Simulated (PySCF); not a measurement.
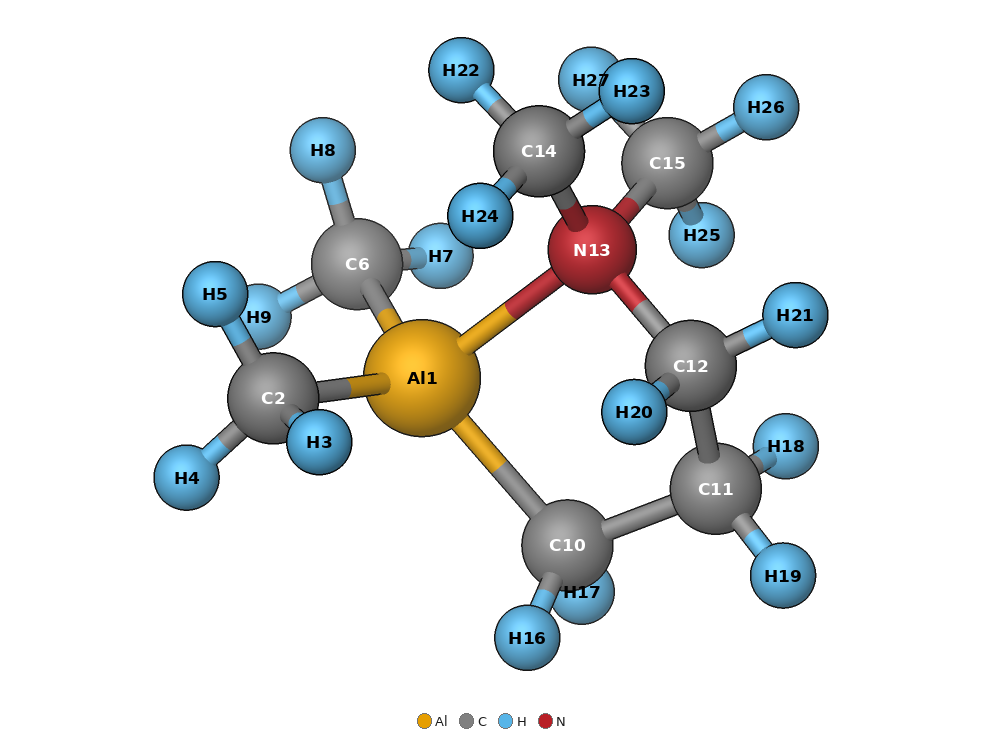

The computed structure is the end point of a PBE0-D3(BJ)/def2-SVP optimisation. No frequency run is at hand to confirm it as a minimum. Level of theory: delta-SCF UKS SCAN, pcX-2 on the ionised atom (unc-x2c-TZVPall on a metal), pcseg-1 elsewhere, spin-free X2C (PySCF 2.14.0).

Give the core-electron binding energies (to vacuum; p and d levels without spin–orbit splitting) of Al1 1s, Al1 2p, C2 1s, C10 1s, C11 1s, C12 1s, N13 1s, C14 1s.

```tsv
atom	level	binding energy (eV)
Al1	1s	1564.4
Al1	2p	78.1
C2	1s	288.7
C10	1s	288.7
C11	1s	290.4
C12	1s	291.5
N13	1s	406.0
C14	1s	291.9
```

Run time: the PySCF run behind this (27 atoms in its input) needed 3.4 min (wall time) on one thread of Arm Neoverse V1, with a peak memory of 1.1 GiB. The host was shared with other jobs, which can slow a run.
